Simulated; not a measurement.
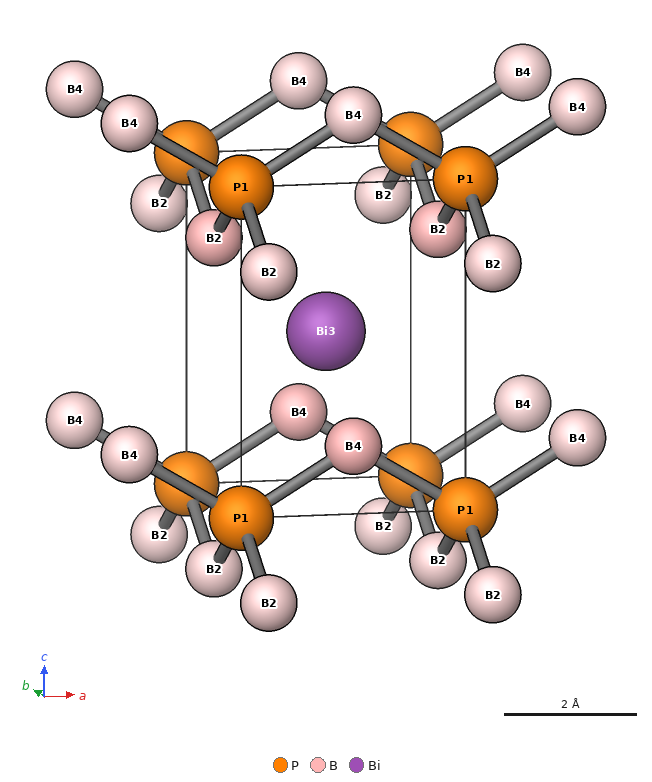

Fig. 1: The input geometry (ball-and-stick view of the cell of the calculation, seen slightly off an axis; neighbours outside the cell are drawn fainter; atoms are numbered from 1 in the order of the input). An atom can appear more than once, as a periodic image.

Single-point calculation, with input and output: BiB2P

BiB2P (4 atoms in the cell), computed with DFT, r2SCAN, plane waves, PAW, no spin polarisation.

The structure was built on a prototype by a generator; it need not be a known phase. The geometry comes from this level: r2SCAN. It belongs to a series of runs on one base structure; here: basis.ecutrho_ratio = 12. Figures and captions count atoms from 1; the log counts them from 0 in places.

### The input
```yaml
crystal:
  lattice:
    - [3.500851057, 0.0, 0.0]
    - [0.0, 3.500851057, 0.0]
    - [0.0, 0.0, 5.0849639769]
  atoms:
    - { symbol: P, position: [0.0, 0.0, 0.0] }
    - { symbol: B, position: [0.0, 0.5, 0.7953522901] }
    - { symbol: Bi, position: [0.5, 0.5, 0.5] }
    - { symbol: B, position: [0.5, 0.0, 0.2046477099] }
kpoints:
  mp_grid: { grid: [6, 6, 4] }
hamiltonian:
  xc: r2scan
scf:
  occupations: { method: fermi_dirac, width: 0.02 }
  n_extra_bands: 5
  max_iter: 75
output:
  forces: true
  stress: true
  eigenvalues: true
basis:
  ecutrho_ratio: 12
```

Run on 4 threads of Arm Neoverse V2, 24 GiB of memory available, shared host.

Command:
```bash
dft run input.yaml --threads 4 --pin off --max-ram 3686MiB --backend cpu --events-out ev --progress --plain --runs-dir out
```

### The program's output
```
scf.n_extra_bands = 5 over 13 filled bands (N_el = 26.0): the run solves 18 bands
Engine: dft, aarch64-unknown-linux-gnu
Pseudopotentials: kind: paw
Pseudopotential: P, paw, valence charge 5, recommended cutoff 500 eV (meta_gga), P.paw
Pseudopotential: B, paw, valence charge 3, recommended cutoff 500 eV (meta_gga), B.paw
Pseudopotential: Bi, paw, valence charge 15, recommended cutoff 500 eV (meta_gga), Bi.paw
Functional definition: r2SCAN
  parameter k0 = 0.174
  parameter k1 = 0.065
  parameter a1 = 4.9479
  exchange = r2scan_x(k0 = k0, k1 = k1, a1 = a1)
  correlation = r2scan_c
Crystal: 4 atoms, lattice volume = 62.321 Å³
Basis set: ecut = 500 eV, 1579 PW (Γ), exchange–correlation on 180×180×288 points (64 copies of the dense FFT grid, shifted against one another)
Bands: 18, of which v1, the nominal top of the filled ones, is band 13 counted from 1 (12 counted from 0)
Symmetry: 8 space group operations
Space group: P-4m2 (ITA 115), of the structure as read, at distance tolerance 4.0e-5 Å
k-points: 30 of 144 (time reversal used)
Non-local potential: P, projectors of the file, l = 0: 2, l = 1: 2, l = 2: 2
Non-local potential: B, projectors of the file, l = 0: 2, l = 1: 2, l = 2: 1
Non-local potential: Bi, projectors of the file, l = 0: 2, l = 1: 2, l = 2: 2, l = 3: 2
PAW form: soft (Blöchl's): semilocal exchange-correlation on the pseudo side does not see the compensation charge
PAW frozen core: P, regenerated for the run's functional (the file was generated under x = pbe(κ = 0.804, μ = 0.2195149727645171), c = pbe(β = 0.06672455060314922))
PAW frozen core: B, regenerated for the run's functional (the file was generated under x = pbe(κ = 0.804, μ = 0.2195149727645171), c = pbe(β = 0.06672455060314922))
PAW frozen core: Bi, regenerated for the run's functional (the file was generated under x = pbe(κ = 0.804, μ = 0.2195149727645171), c = pbe(β = 0.06672455060314922))
PAW one-centre angular grid: P, 302 points (default); XC on 160 Gauss nodes
PAW one-centre angular grid: B, 302 points (default); XC on 160 Gauss nodes
PAW one-centre angular grid: Bi, 590 points (default); XC on 160 Gauss nodes
Initial density: superposition of atomic densities (neutral atoms: chi_scale 0, normalization atom), corrected by the library's trained network
Initial wavefunctions: pseudopotential atomic-orbital guess
Functional: x = r2scan, c = r2scan; τ floored in thin density (d = 2e-4 eV/Å³)
SCF iter   1: F=—  HF=-13481.848399 eV  |F-HF|=—  |Δ(HF+E_count)|=         —  Δρ=5.47e-3  dr2=2.08e-2  dr2_τ=1.79e-1  ethr=1.77e-3  ⟨swp⟩=7.2  Hψ=3331  notcnv=0
preconditioner: auto → Kerker (q_TF=auto, 2.358 Å⁻¹)  [metal: Δε(μ)=0.000 eV  Ē_g=10.665 eV  σ=0.020 eV  W_gap=0.00  n_scr=14 (ndim 8)  ℏωp=18.8 eV  f_vac=0.000  D(μ)=0.35/eV (n_scr^D=0)]
SCF iter   2: F=—  HF=-13481.901050 eV  |F-HF|=—  |Δ(HF+E_count)|=   5.27e-2  Δρ=3.60e-3  dr2=7.78e-3  dr2_τ=9.06e-5  ethr=7.99e-5  ⟨swp⟩=2.9  Hψ=1212  notcnv=0  defer=27
SCF iter   3: F=—  HF=-13481.900241 eV  |F-HF|=—  |Δ(HF+E_count)|=   8.09e-4  Δρ=5.67e-4  dr2=3.26e-4  dr2_τ=2.95e-5  ethr=2.99e-5  ⟨swp⟩=2.3  Hψ=853  notcnv=0  defer=27
SCF iter   4: F=—  HF=-13481.900252 eV  |F-HF|=—  |Δ(HF+E_count)|=   1.11e-5  Δρ=2.40e-4  dr2=5.51e-5  dr2_τ=1.11e-6  ethr=1.25e-6  ⟨swp⟩=2.7  Hψ=891  notcnv=0  defer=27
SCF iter   5: F=—  HF=-13481.900241 eV  |F-HF|=—  |Δ(HF+E_count)|=   1.14e-5  Δρ=5.84e-5  dr2=3.68e-6  dr2_τ=1.46e-7  ethr=2.12e-7  ⟨swp⟩=2.7  Hψ=742  notcnv=0  defer=27
SCF iter   6: F=—  HF=-13481.900241 eV  |F-HF|=—  |Δ(HF+E_count)|=   6.52e-7  Δρ=1.78e-5  dr2=4.16e-7  dr2_τ=2.17e-8  ethr=1.42e-8  ⟨swp⟩=2.1  Hψ=761  notcnv=0  defer=27
SCF iter   7: F=-13481.900241 eV  HF=-13481.900241 eV  |F-HF|=8.18e-9  |Δ(HF+E_count)|=   3.24e-8  Δρ=5.99e-6  dr2=3.72e-8  dr2_τ=7.47e-10  ethr=3.85e-10  ⟨swp⟩=11.2  Hψ=2793  notcnv=0
SCF 1 converged in 7 iterations: F = -13481.900241 eV  dr2 = 3.72e-8
  greatest PAW one-centre occupation: 0.985 electrons in one spin orbital (limit 2), on the Bi atom at site 2 (counted from 0), in its partial waves of l = 2
```

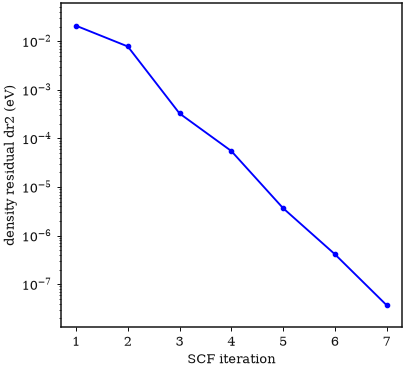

Fig. 2: Convergence of the self-consistent field: density residual dr2 against the SCF iteration. The residual falls at every step.

```
SCF converged after 7 iterations
Free energy (F): -13481.900241 eV
Harris-Foulkes:  -13481.900241 eV  (|F-HF|=8.18e-9)
Internal energy: -13481.899852 eV  (E = F + TS)
E sigma→0 (E₀):  -13481.900046 eV
Entropy (-TS):   -0.000390 eV (-0.097 meV/atom)
Fermi energy:    11.076017 eV
--- Per-component energies (eV) ---
  E_band       = -66.685020
  E_kinetic    = 467.804402
  E_local      = -1661.304543  (includes V_loc(G=0)·N_el)
  E_nonlocal   = 616.019740
  E_hartree    = 553.080049
  E_xc         = -260.044695
  E_vxc        = -300.971112  (∫ρ·V_xc dr)
  E_paw        = -11426.451822  (= ΣΔE_a)
  E_vpaw       = -311.618716  (= ΣTr[D̂ρ^β])
  E_aug_tail   = 0.000008  (compensation charges beyond the density's cutoff)
  E_vtau       = 17.221148  (kinetic-family band-sum trace: ∫τ·v_τ [+ j·A + Jᵃ·Aᵃ] dr)
  E_ewald      = -1771.750810
  E_core_change = 0.747821  (= ΣΔE_core)
  E_smearing   = -0.000390  (= −TS)
  E_closure    = -0.000000  (closes the sum)
  Σ components = -13481.900241   (vs F -13481.900241, Δ=0.00e0)
--- Forces (eV/Å), atoms counted from 1 ---
  atom   1  P      0.00000000     0.00000000     0.00000000
  atom   2  B     -0.00000000     0.00000000    -0.00062918
  atom   3  Bi     0.00000000     0.00000000     0.00000000
  atom   4  B     -0.00000000     0.00000000     0.00062918
  max |Σ_I F_I| component: 5.55e-17 eV/Å
--- Stress (GPa, compression-positive) ---
       -0.002029       0.000000      -0.000000
        0.000000      -0.002029       0.000000
       -0.000000       0.000000       0.007510
  P = ⅓ Tr σ = 0.0012 GPa (0.012 kbar)
--- Band table (eV; the first three rows and the last of 30) ---
  k-point 0: bands = ["-13.1173", "-12.9250", "-12.9250", "-12.9091", "-12.8501", "-5.0481", "-0.9952", "1.7089", "6.0684", "6.0684", "10.0969", "11.0760", "11.0760", "11.6822", "12.0345", "13.7781", "13.9929", "13.9929"]
  k-point 1: bands = ["-13.1173", "-12.9256", "-12.9256", "-12.9069", "-12.8501", "-4.7184", "-2.2302", "3.3753", "6.2919", "6.2919", "8.7778", "10.0609", "10.0609", "11.2874", "12.2368", "14.6769", "14.9357", "15.4507"]
  k-point 2: bands = ["-13.1174", "-12.9263", "-12.9263", "-12.9047", "-12.8501", "-3.8131", "-3.6743", "5.8729", "6.3500", "6.5875", "6.5875", "9.2655", "9.2655", "11.2168", "12.3398", "15.0677", "15.4452", "17.5017"]
  k-point 29: bands = ["-12.9961", "-12.9961", "-12.9605", "-12.8245", "-12.8157", "-1.1140", "-0.1293", "2.0958", "2.0958", "5.2730", "5.2730", "5.3246", "5.7081", "15.6511", "15.7144", "15.7144", "16.3906", "16.5430"]
```

### Results in brief

| quantity | value |
| --- | --- |
| outcome | converged |
| space group (tolerance 0.01 Å) | P-4m2 (115) |
| electrons treated | 26 |
| free energy | −13481.9002 eV |
| Fermi energy | 11.076 eV |
| band gap | none (metallic) |
| pressure | 0.00 GPa |
| largest force (length of the vector) | 0.001 eV/Å |
| wall time | 4 s (CPU time 15 s) |
| peak memory | 1 GiB |

### Notes

Settings chosen away from the usual ones: basis.ecutrho_ratio = 12. Spin–orbit coupling is left out, which matters for Bi.
